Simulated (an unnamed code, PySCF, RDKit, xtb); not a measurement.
# C2H6MgO: ranking a sample of isomers, part 2 of 2

A sample of isomers of C2H6MgO is drawn. Aim: find which of them has the lowest free energy at 298.15 K, then its properties. The sample is small against all isomers, and the most stable one of this formula need not be in it. One structure proposed beforehand is put among the starts (marked given), to see whether the search confirms or beats it.

xtb, the unnamed code and PySCF; isolated molecules. Earlier steps stand in the parts before.

### 13 Density, orbitals and dipole (PBE0/def2-TZVPD)

Contents of input.yaml:

```yaml
crystal:
  periodic: [false, false, false]
  atoms:
    - {symbol: C, position_ang: [0.556958, -0.498689, -1.460127]}
    - {symbol: C, position_ang: [-0.097876, -1.868963, -1.270392]}
    - {symbol: Mg, position_ang: [-0.490613, -2.456085, 0.708461]}
    - {symbol: O, position_ang: [-0.826309, -2.961795, 2.370148]}
    - {symbol: H, position_ang: [1.536562, -0.430396, -0.957639]}
    - {symbol: H, position_ang: [-0.060420, 0.319575, -1.052599]}
    - {symbol: H, position_ang: [0.734336, -0.255642, -2.523670]}
    - {symbol: H, position_ang: [0.530806, -2.651055, -1.735580]}
    - {symbol: H, position_ang: [-1.051673, -1.907716, -1.829035]}
    - {symbol: H, position_ang: [-1.001050, -3.219059, 3.268668]}
basis:
  gaussian:
    orbitals: def2-TZVPD
hamiltonian:
  xc: pbe0
output:
  forces: true
  orbitals: {seedname: orbitals}
```

Run with:

```sh
$ dft run input.yaml --threads 2 --pin off --max-ram 5220MiB --events-out events.jsonl --progress --plain --runs-dir runs
```

Output, cut to the lines that bear on the results:

```text
Warning: RAYON_NUM_THREADS=2 ignored (pool sized by the plan → 2); use --threads N
Functional definition: PBE0
  name "PBE0"
[...]
1146 factors; their error is unknown
[...]
mean field -9658.13778229 eV, -354.9300169782 hartree, gradient 4.1e-5 eV, S^2 0.000000; 0 other end points of the search recorded, 0 dependent functions left out
[...]
reference -9658.13782794 eV, -354.9300186558 hartree; 19, 19 occupied and 184, 184 virtual orbitals, 1146 factors
[...]
Atom 5 at    -0.060420     0.319575    -1.052599 Å, force     0.147431    -0.216826    -0.097934 eV/Å
Atom 6 at     0.734336    -0.255642    -2.523670 Å, force    -0.047463    -0.069265     0.250431 eV/Å
Atom 7 at     0.530806    -2.651055    -1.735580 Å, force    -0.148266     0.198993     0.123440 eV/Å
Atom 8 at    -1.051673    -1.907716    -1.829035 Å, force     0.234863     0.018985     0.145913 eV/Å
Atom 9 at    -1.001050    -3.219059     3.268668 Å, force     0.038871     0.057416    -0.198116 eV/Å
Dipole moment:    -0.006362    -0.015574    -0.020361 e Å
```

Wall time 5.4 s (2 threads of Arm Neoverse V1, shared host).

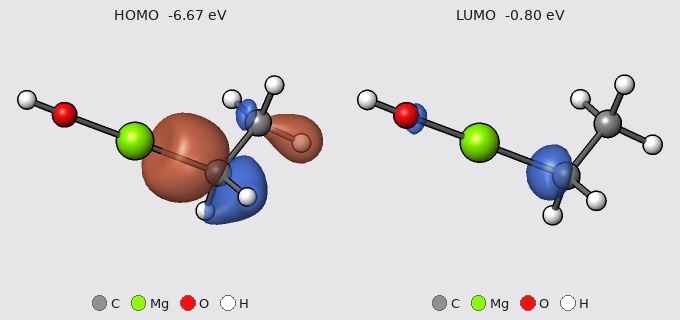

Frontier orbitals of this run, surfaces at ±0.2 Å^-3/2.

### 14 Frequencies after a tight-binding relaxation (GFN2-xTB)

Contents of start.xyz:

```xyz
10
c789b
C      0.556958    -0.498689    -1.460127
C     -0.097876    -1.868963    -1.270392
Mg    -0.490613    -2.456085     0.708461
O     -0.826309    -2.961795     2.370148
H      1.536562    -0.430396    -0.957639
H     -0.060420     0.319575    -1.052599
H      0.734336    -0.255642    -2.523670
H      0.530806    -2.651055    -1.735580
H     -1.051673    -1.907716    -1.829035
H     -1.001050    -3.219059     3.268668
```

Run with:

```sh
$ xtb start.xyz --gfn 2 --ohess tight
```

Output, cut to the lines that bear on the results:

```text
[...]
         ::                     SUMMARY                     ::
         :::::::::::::::::::::::::::::::::::::::::::::::::::::
         :: total energy             -11.937370352183 Eh    ::
         :: gradient norm              0.000233750046 Eh/a0 ::
         :: HOMO-LUMO gap              2.872350405530 eV    ::
         ::.................................................::
         :: SCC energy               -12.069468120027 Eh    ::
         :: -> isotropic ES            0.102170334921 Eh    ::
         :: -> anisotropic ES          0.004922743777 Eh    ::
         :: -> anisotropic XC          0.003228492537 Eh    ::
         :: -> dispersion             -0.003741700827 Eh    ::
         :: repulsion energy           0.132097767843 Eh    ::
         :: add. restraining           0.000000000000 Eh    ::
         :: total charge               0.000000000000 e     ::
         :::::::::::::::::::::::::::::::::::::::::::::::::::::
[...]
          | TOTAL ENERGY              -11.937370352185 Eh   |
          | TOTAL ENTHALPY            -11.854586044266 Eh   |
          | TOTAL FREE ENERGY         -11.892868157805 Eh   |
          | GRADIENT NORM               0.000233759516 Eh/α |
[...]
```

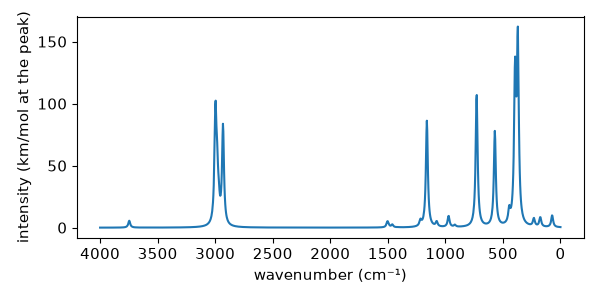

Harmonic infrared spectrum, unscaled, lines broadened by 10 cm⁻¹.

### 15 Electronic excitations (TD-CAM-B3LYP/def2-SVPD)

An in-house driver calls PySCF's response routines at TD-CAM-B3LYP/def2-SVPD; it has no typed input.

Output:

```text
coarse grid: 8608 points
cycle   1  E = -354.7035398951  dE =  1.042e-01  |g| = 8.557e-01  |ddm| = 4.263e+00
cycle   2  E = -354.4585443352  dE =  2.450e-01  |g| = 1.411e+00  |ddm| = 1.553e+00
cycle   3  E = -354.8572665060  dE = -3.987e-01  |g| = 8.235e-02  |ddm| = 9.166e-01
cycle   4  E = -354.8585446494  dE = -1.278e-03  |g| = 5.237e-02  |ddm| = 1.979e-01
cycle   5  E = -354.8592730915  dE = -7.284e-04  |g| = 4.925e-03  |ddm| = 6.118e-02
cycle   6  E = -354.8592858482  dE = -1.276e-05  |g| = 2.267e-03  |ddm| = 2.090e-02
cycle   7  E = -354.8592878136  dE = -1.965e-06  |g| = 7.731e-04  |ddm| = 6.729e-03
final grid: 77392 points
cycle   8  E = -354.9097977422  dE = -2.066e-05  |g| = 2.615e-03  |ddm| = 3.921e-02
cycle   9  E = -354.9097978959  dE = -1.537e-07  |g| = 2.711e-03  |ddm| = 7.563e-03
cycle  10  E = -354.9097996065  dE = -1.711e-06  |g| = 3.267e-04  |ddm| = 2.863e-03
cycle  11  E = -354.9097996243  dE = -1.778e-08  |g| = 2.329e-04  |ddm| = 4.443e-04
cycle  12  E = -354.9097996361  dE = -1.179e-08  |g| = 3.186e-05  |ddm| = 2.906e-04
cycle  13  E = -354.9097996364  dE = -3.377e-10  |g| = 1.296e-05  |ddm| = 6.216e-05
converged SCF energy = -354.9097996364

Static polarisability (au): isotropic 54.609, principal 46.992 49.867 66.968

Singlet excitations
state   eV       nm        f      main configurations
  1   5.2686    235.3   0.16260   H->L 0.92
  2   5.8520    211.9   0.02234   H->L+1 0.74, H-2->L 0.15
  3   5.9192    209.5   0.00087   H->L+2 0.52, H-1->L 0.37
  4   6.0482    205.0   0.09705   H-2->L 0.77, H->L+1 0.16
  5   6.0763    204.0   0.10822   H-1->L 0.55, H->L+2 0.38
  6   6.6694    185.9   0.05051   H->L+3 0.83
  7   7.0522    175.8   0.00001   H-1->L+1 0.80, H-1->L+6 0.08
  8   7.0983    174.7   0.00021   H-2->L+1 0.47, H-1->L+2 0.39

Triplet excitations (Tamm-Dancoff, eV): 4.3244 5.5365 5.6651
```

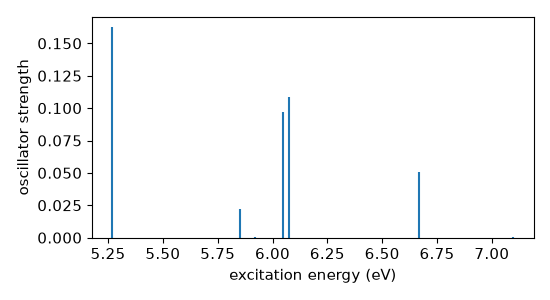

Vertical excitations as sticks.

The roots found:

```
excited state  energy (eV)  strength
            1        5.269    0.1626
            2        5.852    0.0223
            3        5.919    0.0009
            4        6.048    0.0970
            5        6.076    0.1082
            6        6.669    0.0505
            7        7.052    0.0000
            8        7.098    0.0002
```

### 16 NMR shieldings (GIAO PBE0/pcSseg-1)

An in-house driver calls PySCF's response routines at GIAO PBE0/pcSseg-1; it has no typed input.

Output:

```text
coarse grid: 8608 points
cycle   1  E = -354.6123777796  dE =  1.260e-01  |g| = 9.582e-01  |ddm| = 2.770e+00
cycle   2  E = -354.2503334080  dE =  3.620e-01  |g| = 1.627e+00  |ddm| = 1.546e+00
cycle   3  E = -354.7897356165  dE = -5.394e-01  |g| = 1.339e-01  |ddm| = 1.050e+00
cycle   4  E = -354.7923858691  dE = -2.650e-03  |g| = 8.467e-02  |ddm| = 1.671e-01
cycle   5  E = -354.7942214866  dE = -1.836e-03  |g| = 9.344e-03  |ddm| = 7.055e-02
cycle   6  E = -354.7942393586  dE = -1.787e-05  |g| = 3.086e-03  |ddm| = 9.640e-03
cycle   7  E = -354.7942413737  dE = -2.015e-06  |g| = 9.656e-04  |ddm| = 2.502e-03
final grid: 77392 points
cycle   8  E = -354.8289027774  dE = -1.590e-05  |g| = 7.450e-03  |ddm| = 1.381e-02
cycle   9  E = -354.8288910761  dE =  1.170e-05  |g| = 1.028e-02  |ddm| = 1.226e-02
cycle  10  E = -354.8289152514  dE = -2.418e-05  |g| = 8.479e-04  |ddm| = 7.409e-03
cycle  11  E = -354.8289153728  dE = -1.214e-07  |g| = 2.079e-04  |ddm| = 5.581e-04
cycle  12  E = -354.8289153819  dE = -9.064e-09  |g| = 4.933e-05  |ddm| = 1.621e-04
cycle  13  E = -354.8289153822  dE = -3.670e-10  |g| = 2.300e-05  |ddm| = 4.410e-05
converged SCF energy = -354.8289153822

GIAO shielding tensors (ppm)
atom      isotropic    diamagn.    paramagn.     s11        s22        s33       span
  0 C      169.378     244.767     -75.390    159.988    162.704    185.441     25.453
  1 C      192.660     245.836     -53.176    177.257    190.392    210.332     33.075
  2 Mg     516.116     709.764    -193.649    411.359    426.294    710.694    299.335
  3 O      376.181     395.396     -19.215    353.859    356.152    418.533     64.674
  4 H       30.080      29.671       0.409     25.544     28.596     36.100     10.555
  5 H       30.080      30.168      -0.088     25.546     28.594     36.099     10.553
  6 H       29.576      28.300       1.277     24.347     27.169     37.212     12.865
  7 H       31.232      28.311       2.921     26.582     29.376     37.737     11.155
  8 H       31.232      28.680       2.552     26.583     29.376     37.737     11.154
  9 H       31.724      33.287      -1.563     23.395     23.462     48.316     24.920
```

Isotropic shieldings, averaged over atoms that the bond graph makes equivalent (absolute, not shifts):

```
     atoms  shielding (ppm)
        C1            169.4
        C2            192.7
       Mg3            516.1
        O4            376.2
H5, H6, H7            29.91
    H8, H9            31.23
       H10            31.72
```

### 17 The cation at the same geometry (PBE0/def2-TZVPD)

Contents of input.yaml:

```yaml
basis:
  gaussian:
    orbitals: def2-TZVPD
crystal:
  periodic: [false, false, false]
  atoms:
    - symbol: C
      position_ang: [0.556958, -0.498689, -1.460127]
    - symbol: C
      position_ang: [-0.097876, -1.868963, -1.270392]
    - symbol: Mg
      position_ang: [-0.490613, -2.456085, 0.708461]
    - symbol: O
      position_ang: [-0.826309, -2.961795, 2.370148]
    - symbol: H
      position_ang: [1.536562, -0.430396, -0.957639]
    - symbol: H
      position_ang: [-0.060420, 0.319575, -1.052599]
    - symbol: H
      position_ang: [0.734336, -0.255642, -2.523670]
    - symbol: H
      position_ang: [0.530806, -2.651055, -1.735580]
    - symbol: H
      position_ang: [-1.051673, -1.907716, -1.829035]
    - symbol: H
      position_ang: [-1.001050, -3.219059, 3.268668]
magnetization:
  spin_polarized: true
  initial_magnetization: 1
hamiltonian:
  xc: {name: PBE0}
total_charge: 1
```

Run with:

```sh
$ dft run input.yaml --threads 2 --pin off --max-ram 5220MiB --events-out events.jsonl --progress --plain --runs-dir runs
```

Output, cut to the lines that bear on the results:

```text
Warning: RAYON_NUM_THREADS=2 ignored (pool sized by the plan → 2); use --threads N
[... 2 set-up lines as earlier in the session ...]
[...]
1146 factors; their error is unknown
[...]
mean field -9649.30156446 eV, -354.6052919625 hartree, gradient 8.9e-6 eV, S^2 0.754373; 6 other end points of the search recorded, 0 dependent functions left out
reference -9649.30160635 eV, -354.6052935017 hartree; 19, 18 occupied and 184, 185 virtual orbitals, 1146 factors
Total energy: -9649.30160635 eV, -354.6052935017 hartree
```

It took 47 s on 2 threads of Arm Neoverse V1, shared host; peak memory 0.71 GiB.

Difference from the parent: 8.84 eV.

### 18 The anion at the same geometry (PBE0/def2-TZVPD)

Changes to input.yaml since step 17:

```diff
@@ -1,4 +1 @@
-basis:
-  gaussian:
-    orbitals: def2-TZVPD
 crystal:
@@ -26,7 +23,7 @@
       position_ang: [-1.001050, -3.219059, 3.268668]
-magnetization:
-  spin_polarized: true
-  initial_magnetization: 1
-hamiltonian:
-  xc: {name: PBE0}
-total_charge: 1
+basis:
+  gaussian: {orbitals: def2-TZVPD}
+total_charge: -1
+magnetization: {spin_polarized: true, initial_magnetization: 1}
+hamiltonian: {xc: pbe0}
+scf: {lower_state_search: off}
```

Run with:

```sh
$ dft run input.yaml --threads 2 --pin off --max-ram 5220MiB --events-out events.jsonl --progress --plain --runs-dir runs
```

Output, cut to the lines that bear on the results:

```text
Warning: RAYON_NUM_THREADS=2 ignored (pool sized by the plan → 2); use --threads N
[... 2 set-up lines as earlier in the session ...]
[...]
1146 factors; their error is unknown
[...]
mean field -9657.81366720 eV, -354.9181059682 hartree, gradient 8.6e-6 eV, S^2 0.751319; 0 other end points of the search recorded, 0 dependent functions left out
reference -9657.81370818 eV, -354.9181074743 hartree; 20, 19 occupied and 183, 184 virtual orbitals, 1146 factors
Total energy: -9657.81370818 eV, -354.9181074743 hartree
Checks for a lower state left out: stability, starts, cluster_reference, orbital_swaps, neighbouring_geometries, increment
```

Wall time 5.1 s (2 threads of Arm Neoverse V1, shared host).

Parent less the species with the added electron: -0.32 eV. The extra electron isn't bound at this geometry, so the number measures the basis, not the molecule.

### 19 The triplet at the same geometry (PBE0/def2-TZVPD)

Contents of input.yaml:

```yaml
crystal:
  periodic: [false, false, false]
  atoms:
    - {symbol: C, position_ang: [0.556958, -0.498689, -1.460127]}
    - {symbol: C, position_ang: [-0.097876, -1.868963, -1.270392]}
    - {symbol: Mg, position_ang: [-0.490613, -2.456085, 0.708461]}
    - {symbol: O, position_ang: [-0.826309, -2.961795, 2.370148]}
    - {symbol: H, position_ang: [1.536562, -0.430396, -0.957639]}
    - {symbol: H, position_ang: [-0.060420, 0.319575, -1.052599]}
    - {symbol: H, position_ang: [0.734336, -0.255642, -2.523670]}
    - {symbol: H, position_ang: [0.530806, -2.651055, -1.735580]}
    - {symbol: H, position_ang: [-1.051673, -1.907716, -1.829035]}
    - {symbol: H, position_ang: [-1.001050, -3.219059, 3.268668]}
basis:
  gaussian: {orbitals: def2-TZVPD}
magnetization: {spin_polarized: true, initial_magnetization: 2}
hamiltonian: {xc: {name: PBE0}}
```

Run with:

```sh
$ dft run input.yaml --threads 2 --pin off --max-ram 5220MiB --events-out events.jsonl --progress --plain --runs-dir runs
```

Output, cut to the lines that bear on the results:

```text
Warning: RAYON_NUM_THREADS=2 ignored (pool sized by the plan → 2); use --threads N
[... 2 set-up lines as earlier in the session ...]
[...]
1146 factors; their error is unknown
[...]
mean field -9653.96746862 eV, -354.7767607778 hartree, gradient 1.7e-5 eV, S^2 2.005230; 4 other end points of the search recorded, 0 dependent functions left out
reference -9653.96751970 eV, -354.7767626546 hartree; 20, 18 occupied and 183, 185 virtual orbitals, 1146 factors
Total energy: -9653.96751970 eV, -354.7767626546 hartree
```

Wall time 12 s (2 threads of Arm Neoverse V1, shared host); peak memory 0.57 GiB.

It lies 4.17 eV above the singlet.

### 20 Outcome

What follows sums up all 2 parts.

```
                                                   quantity                                                                  value
                                     lowest structure found                                            C[CH2][Mg][OH], singlet, Cs
                                              next finalist               [CH3][CH2][O][MgH] ‡, singlet, 11.7 kcal/mol higher in G
                  share at equilibrium, among the finalists                                                                100.0 %
                                                     funnel  8 starts, 4 minima at GFN2-xTB, 7 screening runs, 3 relaxed, 2 ranked
harmonic wavenumbers, lowest and highest (PBE0-D4/def2-SVP)                                                       90 and 4098 cm⁻¹
                        rotational constants, same geometry                                          0.8696, 0.07239, 0.06852 cm⁻¹
                            dipole moment (PBE0/def2-TZVPD)                                                                 0.13 D
                              HOMO energy (PBE0/def2-TZVPD)                                                               -6.67 eV
                              LUMO energy (PBE0/def2-TZVPD)                                                               -0.80 eV
                            HOMO–LUMO gap (PBE0/def2-TZVPD)                                                                5.87 eV
                 lowest excitation (TD-CAM-B3LYP/def2-SVPD)                                                    5.27 eV (f = 0.163)
        lowest triplet excitation, same level, Tamm-Dancoff                                                                4.32 eV
                                 vertical ionisation energy                                                                8.84 eV
                                 vertical electron affinity                     -0.32 eV (unbound: the value depends on the basis)
                              vertical triplet less singlet                                                               +4.17 eV
```

**Reading.** The lowest structure found is `C[CH2][Mg][OH]`. The margin of 11.7 kcal/mol over the next finalist is beyond the usual error of the last level; it says nothing of structures that weren't ranked. r2SCAN-D4/def2-SVP, PBE0-D4/def2-SVP, HF/def2-SVP and MP2/def2-SVP already put its bonding pattern lowest among the structures in one piece; GFN2-xTB and HF/STO-3G favour the singlet [CH3][CH2][O][MgH] ‡. The structure proposed beforehand is the winner. Lowest found is not proven lowest: the search is finite, and each finalist counts with one conformer. Only 1 drawn pattern was tried, so whole families of isomers are missing, and the result ranks this sample alone. Bonds to the alkali or alkaline-earth atom are largely ionic, and its place along soft bends is ill-defined. The lowest isomer need not be the one that is made and kept in a bottle, which depends on barriers.

‡ marks the bonded skeleton alone, with all bonds drawn single: no Lewis structure was assigned that passes a check against the bond lengths.
